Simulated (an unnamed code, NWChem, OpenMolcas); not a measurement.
# From CHF3 to CHCl3: predicting a member

Gas-phase molecules. On one C centre that keeps H, n of the F ligands are replaced by Cl. The dipole moment y in D at B3LYP/6-31G* (Cartesian functions). Shapes: PBE0-D4/def2-TZVP. Programs: unnamed code, NWChem 7.3.0, OpenMolcas 26.06. A level may come from different programs for different species; with the same settings they agree closely.

```
molecule  n  y (D)
    CHF3  0   1.39
  CHClF2  1      ?
  CHCl2F  2   1.34
   CHCl3  3   1.25
```

Q: Fit y = c + s·n to the known rows and predict CHClF2.

A: 
1. Means of the 3 rows: n = 1.66667, y = 1.327.
2. Σ(Δn)² = 4.6667, Σ(Δn·Δy) = -0.20333, so the slope is -0.20333/4.6667 = -0.04357.
3. Intercept: 1.327 − (-0.04357) × 1.66667 = 1.400. The largest residual of the fit is 0.028.
4. CHClF2: 1.400 + (-0.04357) × 1 = 1.36 D.

The run gave 1.40 D, so the prediction is off by -0.04 D, more than the largest residual. The steps per swap are uneven (+0.01, -0.06, -0.09), so a line is a poor model. Dipoles add as vectors. Other levels give for CHClF2: HF/STO-3G 1.77; HF/3-21G 1.99 D. The series isn't monotonic at this level.

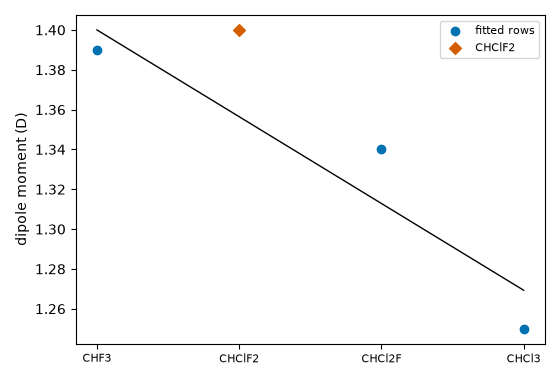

The fitted line, with the withheld member.

Wall-clock times: unnamed code (10 runs), 0.02 to 2.4 s each. They ran on one thread of various AMD EPYC, Arm Neoverse and Intel Xeon processors. The times give a sense of scale. The hosts were shared with other jobs. The unnamed code was a development build.
